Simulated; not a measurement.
Single-point calculation, with input and output: HfN (charge −6)

- system: HfN (slab, 14 atoms in the cell, total charge −6)
- method: DFT, PBEsol, plane waves, PAW

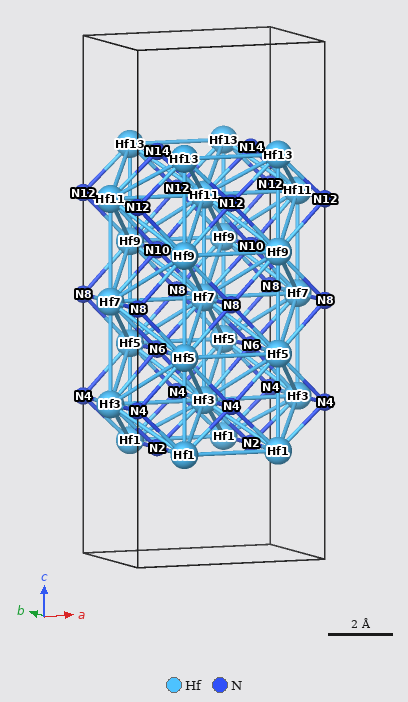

Fig. 1: The structure (ball-and-stick view of the 2 × 1 repeat of the cell, with the vacuum cut short, seen slightly off an axis; atoms are numbered from 1 in the order of the input). Near neighbours in the crystal (not all of them lie inside the picture): Hf has 7 Hf at 3.07 to 3.18 Å and 4 N at 2.17 to 2.25 Å; N has 4 Hf at 2.14 to 2.25 Å; Hf has 11 Hf at 3.11 to 3.25 Å and 6 N at 2.14 to 2.31 Å; N has 6 Hf at 2.17 to 2.31 Å; Hf has 12 Hf at 3.07 to 3.25 Å and 6 N at 2.24 to 2.27 Å.

Input
```yaml
crystal:
  lattice:
    - [3.1830776068, 0.0, 0.0]
    - [0.0, 4.5015515216, 0.0]
    - [0.0, 0.0, 24.5492328204]
  atoms:
    - { symbol: Hf, position: [0.5, 0.0, 0.3090752099] }
    - { symbol: "N", position: [0.5, 0.5, 0.3091248702] }
    - { symbol: Hf, position: [0.0, 0.5, 0.367628166] }
    - { symbol: "N", position: [0.0, 0.0, 0.3689064101] }
    - { symbol: Hf, position: [0.5, 0.0, 0.434236347] }
    - { symbol: "N", position: [0.5, 0.5, 0.4360191624] }
    - { symbol: Hf, position: [0.0, 0.5, 0.4999999998] }
    - { symbol: "N", position: [0.0, 0.0, 0.5000000019] }
    - { symbol: Hf, position: [0.5, 0.0, 0.5657636566] }
    - { symbol: "N", position: [0.5, 0.5, 0.5639808359] }
    - { symbol: Hf, position: [0.0, 0.5, 0.6323718327] }
    - { symbol: "N", position: [0.0, 0.0, 0.6310935933] }
    - { symbol: Hf, position: [0.5, 0.0, 0.6909247853] }
    - { symbol: "N", position: [0.5, 0.5, 0.6908751287] }
basis:
  ecutwfc: 420
kpoints:
  mp_grid: { grid: [11, 8, 1] }
hamiltonian:
  xc: pbesol
scf:
  occupations: { method: gaussian, width: 0.1 }
  max_iter: 100
output:
  forces: true
  eigenvalues: true
efield:
  axis: 3
  dipole_correction: true
  ramp_width: 0.04
total_charge: -6
```

Machine: 2 threads of Intel Xeon (Granite Rapids), 64 GiB of memory available, shared host.

Run as:
```bash
dft run input.yaml --threads 2 --pin off --max-ram 4096MiB --backend cpu --events-out ev --progress --plain --runs-dir out
```

The program's output
```
Error: efield: with total_charge ≠ 0 without external_charges — the saw-weighted dipole of a charged cell depends on the ramp position (the isolated-slab reference a dipole correction restores does not exist for a charged slab), so the field energy is ill-defined under the jellium convention; neutralise the cell or drop the efield: block, which crystal.periodic lets a charged slab do
```

What the run reported

```csv
quantity,value
outcome,refused by the program
```

What went wrong

This input holds a deliberate fault: a charge that the system can't hold (`total_charge`). So large a charge makes the cell unphysical, and its energy depends on the uniform background. The program refused the input: “efield: with total_charge ≠ 0 without external_charges — the saw-weighted dipole of a charged cell depends on the ramp position (the isolated-slab reference a dipole correction restores does not exist for a charged slab), so the field energy is ill-defined under the jellium convention …”

The run behind this (14 atoms in its input) lasted 0.02 s of wall time on 2 threads of Intel Xeon 6975P-C (Granite Rapids). The machine was shared, so the time is rough. The program was a development build.
